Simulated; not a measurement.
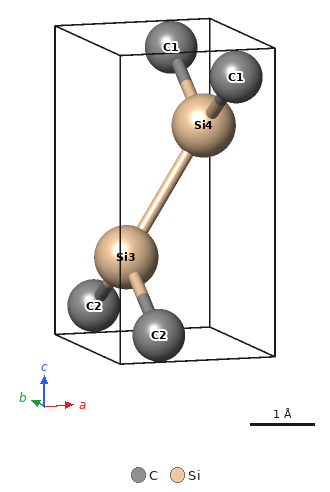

*The input geometry (ball-and-stick view of the cell of the calculation, seen slightly off an axis; atoms are numbered from 1 in the order of the input). An atom can appear more than once, as a periodic image.*

## Wannier-function calculation of SiC

The run: Wannier-function calculation of SiC (Pmma, 4 atoms in the cell). Method and program: maximally localised Wannier functions of r2SCAN bands, plane waves, PAW, no spin polarisation.

The structure was built on a prototype by a generator. The geometry comes from this level: r2SCAN. It belongs to a series of runs on one base structure; here: anion s p. Figures and captions count atoms from 1; the log counts them from 0 in places.

**The input**
```yaml
crystal:
  lattice:
    - [2.5765146029, 0.0, 0.0]
    - [0.0, 3.3574656509, 0.0]
    - [0.0, 0.0, 4.9411647698]
  atoms:
    - { symbol: C, position: [0.75, 0.0, 0.9125510293] }
    - { symbol: C, position: [0.25, 0.0, 0.0874489707] }
    - { symbol: Si, position: [0.25, 0.5, 0.2924326179] }
    - { symbol: Si, position: [0.75, 0.5, 0.7075673821] }
kpoints:
  mp_grid: { grid: [8, 6, 4] }
  band_path:
    path:
      - [[0.0, 0.0, 0.0], [0.5, 3.883719151022e-34, -2.936108922265e-19], [0.5, 0.5, -2.936108922265e-19], [2.102727308804e-50, 0.5, -2.144859039736e-33], [0.0, 0.0, 0.0], [-4.459654848161e-36, -5.595637745799e-50, 0.5], [0.5, 3.883719151022e-34, 0.5], [0.5, 0.5, 0.5], [-4.459654848161e-36, 0.5, 0.5], [-4.459654848161e-36, -5.595637745799e-50, 0.5]]
      - [[0.5, 3.883719151022e-34, -2.936108922265e-19], [0.5, 3.883719151022e-34, 0.5]]
      - [[2.102727308804e-50, 0.5, -2.144859039736e-33], [-4.459654848161e-36, 0.5, 0.5]]
      - [[0.5, 0.5, -2.936108922265e-19], [0.5, 0.5, 0.5]]
    npoints: 10
hamiltonian:
  xc: r2scan
scf:
  occupations: { method: fermi_dirac, width: 0.02 }
  n_extra_bands: 6
output:
  forces: false
  stress: false
  eigenvalues: true
  wannier:
    kmesh: [6, 6, 4]
    projections: [{ species: C, l: s, shell: 2 }, { species: C, l: p, shell: 2 }]
    minimise: true
    write_hr: true
    conv_tol: 1.0e-08
    max_iter: 3000
  write_density: true
  write_potential: true
  elf: true
  volumetric_format: npy
```

**File wannier.win**
```
! dft wannier90 interface
! projections by site (counted from 0) and shell: 0 2S, 1 2S, 0 2P, 1 2P
! states of the run's bands (counted from 1): combinations of 1-22
! their least projectability: 0.5888
num_bands = 8
num_wann  = 8
num_iter  = 2000
conv_tol = 1e-8
conv_window = 5
guiding_centres = true
write_hr = true

begin unit_cell_cart
Ang
             2.5765146029                      0.0                      0.0
                      0.0             3.3574656509                      0.0
                      0.0                      0.0             4.9411647698
end unit_cell_cart

begin atoms_frac
C                       0.75                      0.0             0.9125510293
C                       0.25                      0.0             0.0874489707
Si                      0.25                      0.5             0.2924326179
Si                      0.75                      0.5             0.7075673821
end atoms_frac

mp_grid = 6 6 4
```

Launched with:
```bash
dft run input.yaml --threads 4 --pin off --max-ram 3686MiB --backend cpu --events-out ev --progress --plain --runs-dir out
```

**The program's output**
```
scf.n_extra_bands = 6 over 8 filled bands (N_el = 16.0): the run solves 14 bands
Engine: dft, aarch64-unknown-linux-gnu
Pseudopotentials: kind: paw
Pseudopotential: C, paw, valence charge 4, recommended cutoff 500 eV (meta_gga), C.paw
Pseudopotential: Si, paw, valence charge 4, recommended cutoff 500 eV (meta_gga), Si.paw
Functional definition: r2SCAN
  parameter k0 = 0.174
  parameter k1 = 0.065
  parameter a1 = 4.9479
  exchange = r2scan_x(k0 = k0, k1 = k1, a1 = a1)
  correlation = r2scan_c
Crystal: 4 atoms, lattice volume = 42.744 Å³
Basis set: ecut = 500 eV, 1071 PW (Γ), exchange–correlation on 80×100×160 points (64 copies of the dense FFT grid, shifted against one another)
Bands: 14, of which v1, the nominal top of the filled ones, is band 8 counted from 1 (7 counted from 0)
Symmetry: 8 space group operations
Space group: Pmma (ITA 51), of the structure as read, at distance tolerance 3.5e-5 Å
k-points: 60 of 192
Non-local potential: C, projectors of the file, l = 0: 2, l = 1: 2, l = 2: 1
Non-local potential: Si, projectors of the file, l = 0: 2, l = 1: 2, l = 2: 2
PAW form: soft (Blöchl's): semilocal exchange-correlation on the pseudo side does not see the compensation charge
PAW frozen core: C, regenerated for the run's functional (the file was generated under x = pbe(κ = 0.804, μ = 0.2195149727645171), c = pbe(β = 0.06672455060314922))
PAW frozen core: Si, regenerated for the run's functional (the file was generated under x = pbe(κ = 0.804, μ = 0.2195149727645171), c = pbe(β = 0.06672455060314922))
PAW one-centre angular grid: C, 302 points (default); XC on 239 of its mesh's 2573 points in the sphere
PAW one-centre angular grid: Si, 302 points (default); XC on 160 Gauss nodes
Initial density: superposition of atomic densities (neutral atoms: chi_scale 0, normalization atom), corrected by the library's trained network
Initial wavefunctions: pseudopotential atomic-orbital guess
Functional: x = r2scan, c = r2scan; τ floored in thin density (d = 2e-4 eV/Å³)
SCF iter   1: F=—  HF=-1779.004067 eV  |F-HF|=—  |Δ(HF+E_count)|=         —  Δρ=7.93e-3  dr2=3.40e-2  dr2_τ=2.81e-1  ethr=1.77e-3  ⟨swp⟩=6.4  Hψ=5699  notcnv=0
preconditioner: auto → none  [insulator: Δε(μ)=0.148 eV  Ē_g=13.054 eV  σ=0.020 eV  W_gap=0.77  n_scr=8 (ndim 8)  ℏωp=22.7 eV  f_vac=0.000  D(μ)=0.42/eV (n_scr^D=2)  ε∞_Penn≈4.0]
SCF iter   2: F=—  HF=-1779.085810 eV  |F-HF|=—  |Δ(HF+E_count)|=   8.17e-2  Δρ=4.78e-3  dr2=9.98e-3  dr2_τ=2.01e-4  ethr=2.13e-4  ⟨swp⟩=2.3  Hψ=2108  notcnv=0  defer=83
SCF iter   3: F=—  HF=-1779.085273 eV  |F-HF|=—  |Δ(HF+E_count)|=   5.38e-4  Δρ=2.54e-3  dr2=2.97e-3  dr2_τ=1.42e-4  ethr=6.23e-5  ⟨swp⟩=2.3  Hψ=1305  notcnv=0  defer=83
SCF iter   4: F=—  HF=-1779.085163 eV  |F-HF|=—  |Δ(HF+E_count)|=   1.09e-4  Δρ=1.19e-3  dr2=4.48e-4  dr2_τ=2.96e-5  ethr=1.86e-5  ⟨swp⟩=2.2  Hψ=1329  notcnv=0  defer=83
SCF iter   5: F=—  HF=-1779.085165 eV  |F-HF|=—  |Δ(HF+E_count)|=   2.19e-6  Δρ=2.98e-4  dr2=3.33e-5  dr2_τ=4.66e-7  ethr=2.80e-6  ⟨swp⟩=2.1  Hψ=1211  notcnv=0  defer=83
SCF iter   6: F=—  HF=-1779.085169 eV  |F-HF|=—  |Δ(HF+E_count)|=   3.26e-6  Δρ=6.07e-5  dr2=9.19e-7  dr2_τ=1.36e-8  ethr=2.08e-7  ⟨swp⟩=2.6  Hψ=1247  notcnv=0  defer=83
SCF iter   7: F=-1779.085169 eV  HF=-1779.085169 eV  |F-HF|=5.51e-9  |Δ(HF+E_count)|=   7.28e-7  Δρ=4.48e-6  dr2=4.07e-9  dr2_τ=1.26e-10  ethr=6.25e-10  ⟨swp⟩=5.7  Hψ=3646  notcnv=0
SCF 1 converged in 7 iterations: F = -1779.085169 eV  dr2 = 4.07e-9
  greatest PAW one-centre occupation: 0.662 electrons in one spin orbital (limit 2), on the C atom at site 1 (counted from 0), in its partial waves of l = 0
```

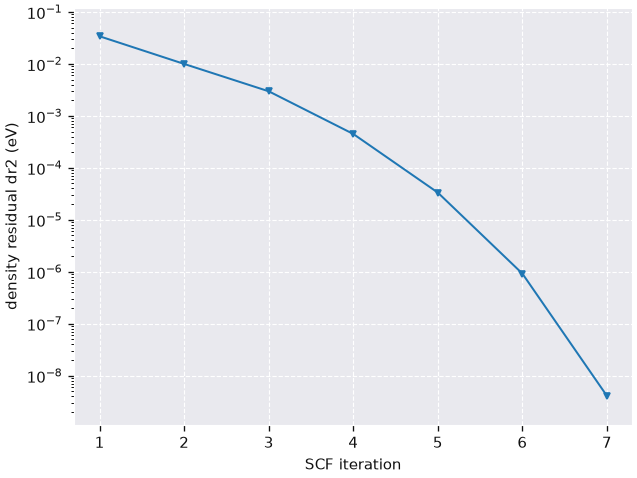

*Convergence of the self-consistent field: density residual dr2 against the SCF iteration.*

The residual falls at every step.

```
NSCF: frozen V_eff on 124 k-points
NSCF: frozen V_eff on 52 k-points
WARN: eigensolver did not converge in 5 slots of this pass, the one above among them; of largest residual over every band (k=12): 1 band(s) unlocked (lowest unlocked band 13, counted from 0; max residual 3.42e-5 eV among the unlocked bands, 3.42e-5 eV over every band); of lowest unlocked band (k=8): band 13
the Wannier pass solved 52 of the 144 points of its mesh, and has the states at the others by symmetry: states obtained by the crystal's operations at points that were solved too leave a residual of 3.15e-13 eV (read by the count's bands and the next), within 1.11e-5 eV
NSCF: frozen V_eff on 52 k-points
the Wannier pass solved 52 of the 144 points of its mesh, and has the states at the others by symmetry: states obtained by the crystal's operations at points that were solved too leave a residual of 2.11e-13 eV (read by the count's bands and the next), within 1.11e-5 eV
NSCF: frozen V_eff on 52 k-points
the Wannier pass solved 52 of the 144 points of its mesh, and has the states at the others by symmetry: states obtained by the crystal's operations at points that were solved too leave a residual of 4.46e-13 eV (read by the count's bands and the next), within 1.11e-5 eV
SCF converged after 7 iterations
Free energy (F): -1779.085169 eV
Harris-Foulkes:  -1779.085169 eV  (|F-HF|=5.51e-9)
Internal energy: -1779.084559 eV  (E = F + TS)
E sigma→0 (E₀):  -1779.084864 eV
Entropy (-TS):   -0.000611 eV (-0.153 meV/atom)
Fermi energy:    11.533921 eV
--- Per-component energies (eV) ---
  E_band       = 46.180396
  E_kinetic    = 264.904576
  E_local      = -275.950741  (includes V_loc(G=0)·N_el)
  E_nonlocal   = 101.438520
  E_hartree    = 97.737123
  E_xc         = -199.882623
  E_vxc        = -233.759136  (∫ρ·V_xc dr)
  E_paw        = -1239.638102  (= ΣΔE_a)
  E_vpaw       = -17.114037  (= ΣTr[D̂ρ^β])
  E_aug_tail   = 0.000016  (compensation charges beyond the density's cutoff)
  E_vtau       = 11.187144  (kinetic-family band-sum trace: ∫τ·v_τ [+ j·A + Jᵃ·Aᵃ] dr)
  E_ewald      = -527.490916
  E_core_change = -0.202413  (= ΣΔE_core)
  E_smearing   = -0.000611  (= −TS)
  E_closure    = -0.000000  (closes the sum)
  Σ components = -1779.085169   (vs F -1779.085169, Δ=0.00e0)
--- Band table (eV; the first three rows and the last of 60) ---
  k-point 0: bands = ["-8.3700", "-1.0811", "-1.0519", "3.3304", "6.3442", "8.2989", "9.5912", "9.7309", "10.8003", "12.9070", "16.0767", "18.4705", "18.5178", "19.5078"]
  k-point 1: bands = ["-8.2644", "-2.8639", "1.3703", "3.4142", "6.3534", "6.7425", "8.8595", "9.7253", "12.3020", "14.2566", "15.7399", "17.2994", "17.4054", "20.2422"]
  k-point 2: bands = ["-8.1466", "-3.5684", "3.5055", "3.9885", "4.1958", "6.3627", "8.3288", "10.0996", "13.1514", "15.1912", "15.8272", "16.5450", "16.8727", "19.3637"]
  k-point 59: bands = ["-2.7236", "-2.7236", "3.1765", "3.1765", "4.5101", "4.5101", "4.6234", "4.6234", "13.9648", "13.9648", "14.9607", "14.9607", "17.8356", "17.8356"]
Wannier search: line search 1 of at most 3000: gauge-dependent spread (as the search counts it) 3.6706165 Å², largest recent change 7.9e-1 Å² and fall left 9.9e-3 Å² against conv_tol 1.0e-8 Å², 0 stops escaped
```

**File rho_z.tsv**
```
# z_ang	rho[e/angstrom^3]
# format = dft-planar-average/11
# lattice	2.576514603	0.000000000	0.000000000
# lattice	0.000000000	3.357465651	0.000000000
# lattice	0.000000000	0.000000000	4.941164770
# sites	4
# site	6	1.932385952	0.000000000	4.509064997
# site	6	0.644128651	0.000000000	0.432099773
# site	14	0.644128651	1.678732825	1.444957749
# site	14	1.932385952	1.678732825	3.496207021
0.000000	5.831954e-1
0.123529	5.793945e-1
0.247058	5.694651e-1
0.370587	5.574486e-1
0.494116	5.466925e-1
0.617646	5.347395e-1
0.741175	5.139226e-1
0.864704	4.790357e-1
0.988233	4.326500e-1
1.111762	3.824164e-1
1.235291	3.356650e-1
1.358820	2.966515e-1
1.482349	2.667757e-1
1.605879	2.460315e-1
1.729408	2.336373e-1
1.852937	2.276972e-1
1.976466	2.251445e-1
2.099995	2.229549e-1
2.223524	2.198805e-1
2.347053	2.168599e-1
2.470582	2.155972e-1
2.594112	2.168599e-1
2.717641	2.198805e-1
2.841170	2.229549e-1
2.964699	2.251445e-1
3.088228	2.276972e-1
3.211757	2.336373e-1
3.335286	2.460315e-1
3.458815	2.667757e-1
3.582344	2.966515e-1
3.705874	3.356650e-1
3.829403	3.824164e-1
3.952932	4.326500e-1
4.076461	4.790357e-1
4.199990	5.139226e-1
4.323519	5.347395e-1
4.447048	5.466925e-1
4.570577	5.574486e-1
4.694107	5.694651e-1
4.817636	5.793945e-1
```

**File v_z.tsv**
```
# z_ang	v_es[eV]	v_tot[eV]
# format = dft-planar-average/11
# xc	r2scan
# density_cutoff_ev	2000
# datasets	C=:simpson_from_first_knot:soft:shift=0	Si=:simpson_from_first_knot:soft:shift=0
# lattice	2.576514603	0.000000000	0.000000000
# lattice	0.000000000	3.357465651	0.000000000
# lattice	0.000000000	0.000000000	4.941164770
# sites	4
# site	6	1.932385952	0.000000000	4.509064997
# site	6	0.644128651	0.000000000	0.432099773
# site	14	0.644128651	1.678732825	1.444957749
# site	14	1.932385952	1.678732825	3.496207021
0.000000	2.655362e0	-1.051957e1
0.123529	2.412284e0	-1.075914e1
0.247058	1.710790e0	-1.141758e1
0.370587	9.235733e-1	-1.213361e1
0.494116	5.905067e-1	-1.248639e1
0.617646	7.445389e-1	-1.242137e1
0.741175	9.251121e-1	-1.228778e1
0.864704	8.248715e-1	-1.233445e1
0.988233	3.973315e-1	-1.258807e1
1.111762	-4.033713e-1	-1.322407e1
1.235291	-1.325521e0	-1.394785e1
1.358820	-1.915366e0	-1.424248e1
1.482349	-1.926927e0	-1.388830e1
1.605879	-1.259590e0	-1.278459e1
1.729408	6.960091e-2	-1.097867e1
1.852937	1.933678e0	-8.598751e0
1.976466	4.107696e0	-6.066991e0
2.099995	6.260825e0	-3.706058e0
2.223524	7.957398e0	-1.916757e0
2.347053	8.908372e0	-9.130193e-1
2.470582	9.188994e0	-5.620433e-1
2.594112	8.908372e0	-9.130193e-1
2.717641	7.957398e0	-1.916757e0
2.841170	6.260825e0	-3.706058e0
2.964699	4.107696e0	-6.066991e0
3.088228	1.933678e0	-8.598751e0
3.211757	6.960091e-2	-1.097867e1
3.335286	-1.259590e0	-1.278459e1
3.458815	-1.926927e0	-1.388830e1
3.582344	-1.915366e0	-1.424248e1
3.705874	-1.325521e0	-1.394785e1
3.829403	-4.033713e-1	-1.322407e1
3.952932	3.973315e-1	-1.258807e1
4.076461	8.248715e-1	-1.233445e1
4.199990	9.251121e-1	-1.228778e1
4.323519	7.445389e-1	-1.242137e1
4.447048	5.905067e-1	-1.248639e1
4.570577	9.235733e-1	-1.213361e1
4.694107	1.710790e0	-1.141758e1
4.817636	2.412284e0	-1.075914e1
```

**File wannier.spreads.toml**
```
omega_i_ang2 = 17.890011340108316
omega_d_ang2 = 0.04999592530840019
omega_od_ang2 = 1.9590084576900502
omega_total_ang2 = 19.899015723106768
least_projectability = 0.5888202794995083
b_vectors_match_mmn = true
n_iter = 28
converged = true
rejected_fitted_steps = 1

[[wannier]]
r = [1.9323857504056772, -0.5639829812753194, 4.113064424002979]
spread = 1.608787791290478

[[wannier]]
r = [0.6441287002064581, -0.5639829420384123, 0.828100421187656]
spread = 1.6087878159350453

[[wannier]]
r = [0.6441287602729933, 0.5639829116464746, 0.8281004929238949]
spread = 1.608787829231988

[[wannier]]
r = [1.9323857394874504, 0.5639828655065532, 4.113064197336902]
spread = 1.6087878871082353

[[wannier]]
r = [0.6441284877839131, 0.00000003384731974313045, 0.07828461715626837]
spread = 2.9351696086035606

[[wannier]]
r = [1.93238606020582, 0.00000012373561264531775, 4.862880135621475]
spread = 2.9351702404015327

[[wannier]]
r = [0.6441286495271394, -0.000000007832093374245993, 0.5540003335857652]
spread = 3.796761965745063

[[wannier]]
r = [1.932386286089645, -0.00000000437927124230086, 4.387164444697817]
spread = 3.7967625847906348

[[curvature_check]]
after_line_search = 12
omega_tilde_before_ang2 = 2.9063856350024833
krylov_steps = 48
lowest_ritz_value_ang2 = -1.7511505943847132
residual_ang2 = 1.3074057122683799e-17
settled = true
first_negative_step = 3
curvature_along_ang2 = -1.682409014003714
angle_rad = 0.7661406708112551
omega_tilde_after_ang2 = 2.204163672841225
outcome = "escaped"

[[curvature_check]]
after_line_search = 28
omega_tilde_before_ang2 = 2.0090043829984503
krylov_steps = 31
lowest_ritz_value_ang2 = 0.19519361909938654
residual_ang2 = 1.8975368063362182e-9
settled = true
outcome = "no-negative-curvature"
```

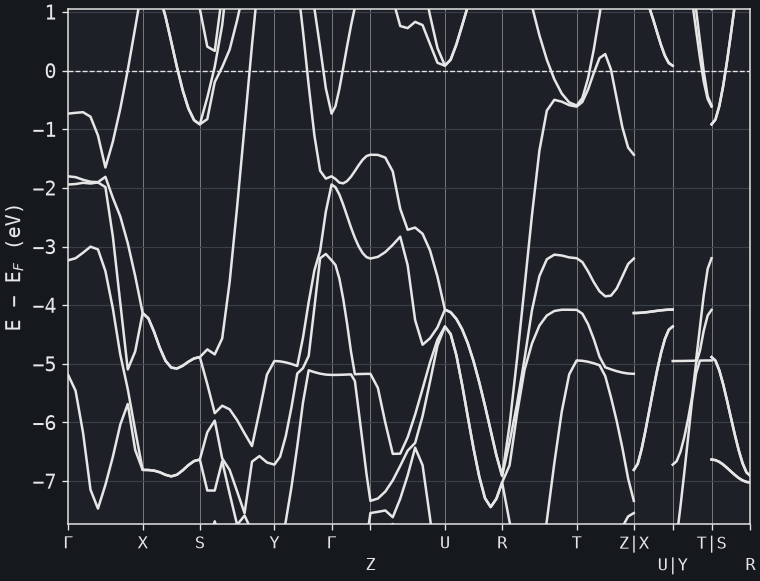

*Band structure along Γ–X–S–Y–Γ–Z–U–R–T–Z|X–U|Y–T|S–R, with energies from the Fermi level.*

Bands cross the Fermi level: a metal at this level of theory.

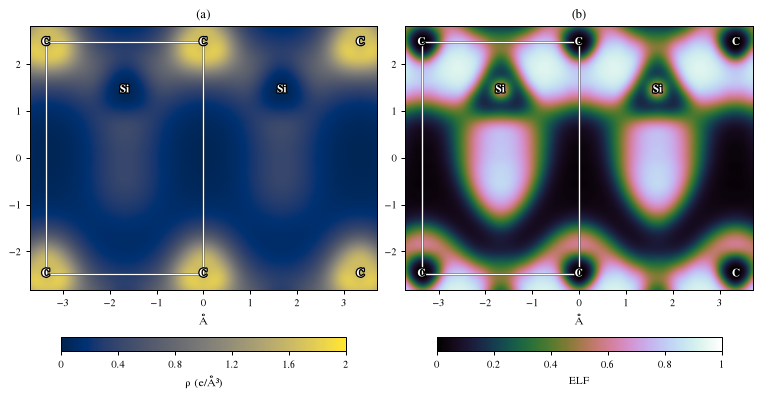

*(a) valence pseudo-density; (b) electron localisation function on the (100) plane of the conventional cell.*

Si–C (1.96 Å): the density is about 0.81 e/Å³ at the midpoint; the ELF peaks at about 0.95 between the atoms (a covalent bond). Away from the nuclei the density in this plane falls to 0.04 e/Å³ at its lowest. The fields are those of the smooth PAW valence density.

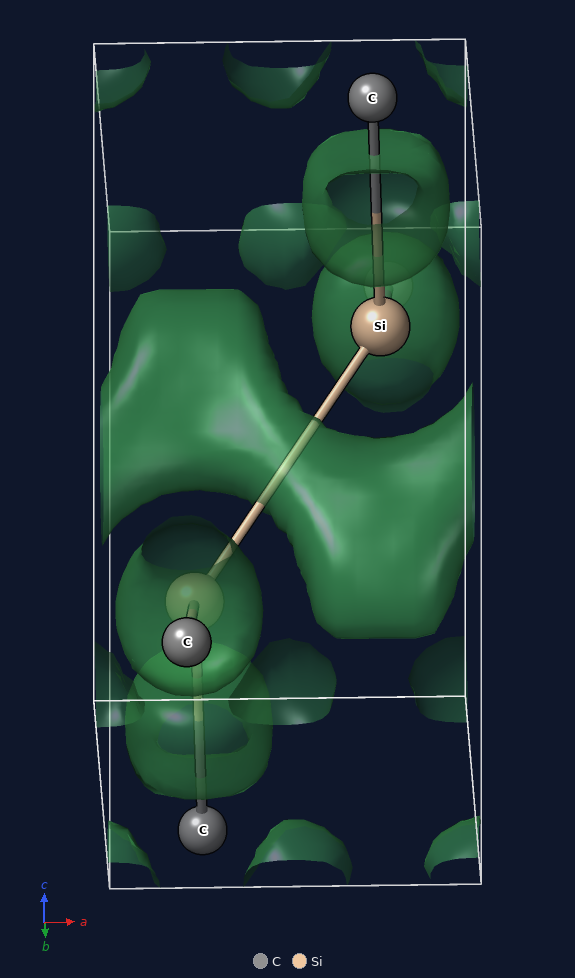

*Isosurface of the electron localisation function at 0.75 (green), seen at an oblique angle. Only the valence region is drawn (cores and ρ < 0.01 e/Å³ removed). Sticks mark near contacts. The outline is the cell set on symmetry axes.*

Along the contacts the grid gives the following. C–C (1.55 Å): the ELF peaks at about 0.95 between the atoms, as expected for localised, shared-pair bonding. Si–C (1.96 Å): the ELF peaks at about 0.95 between the atoms, which marks a shared electron pair.

**Summary**

| quantity | value |
| --- | --- |
| outcome | converged |
| space group (tolerance 0.01 Å) | Pmma (51) |
| electrons treated | 16 |
| free energy | −1779.0852 eV |
| total spread of the Wannier functions | 19.899 Å² |
| Fermi energy | 11.534 eV |
| band gap | none (metallic) |
| hardware | 4 threads of Arm Neoverse V2, 24 GiB of memory available, shared host |
| wall time | 7.1 s (CPU time 27 s) |
| peak memory | 0.41 GiB |

**Remarks**

Warnings of the run: the eigensolver left some states unconverged.
